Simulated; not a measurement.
# The band structure of InTe

A single layer of InTe with a hexagonal cell, 5.6 Å from its lowest to its highest nuclei, with a = 4.316 Å in the plane. The plot shows bands taken from a PBE calculation by the program (a plane-wave cutoff of 420 eV and 6 × 6 × 1 k-points). Dots are the computed points. Zero is the top of the valence band.

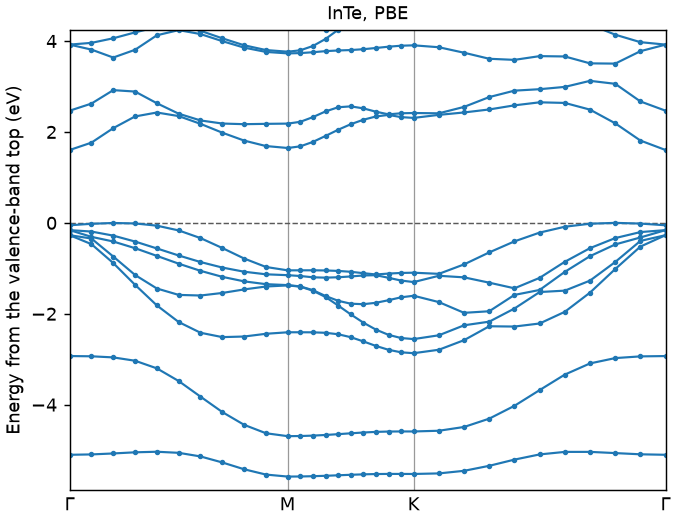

**Where on the path does the valence band peak?** Between Γ and K (about 20 % of the way from Γ). Another maximum, between Γ and M (about 20 % of the way from Γ), lies only 2 meV lower.

**Where is the bottom of the conduction band?** At Γ.

**Is the gap on this path direct, and how large is it?** Indirect, 1.60 eV; the smallest vertical gap is 1.66 eV.

Gaps from PBE tend to fall short of measured ones, often by a third or more. Spin–orbit coupling is left out.

Measured cost: 12 s on 4 threads of Arm Neoverse V1, shared host (SCF and bands, PBE, InTe, 4 atoms, k-mesh 6×6×1, cutoff 420 eV).
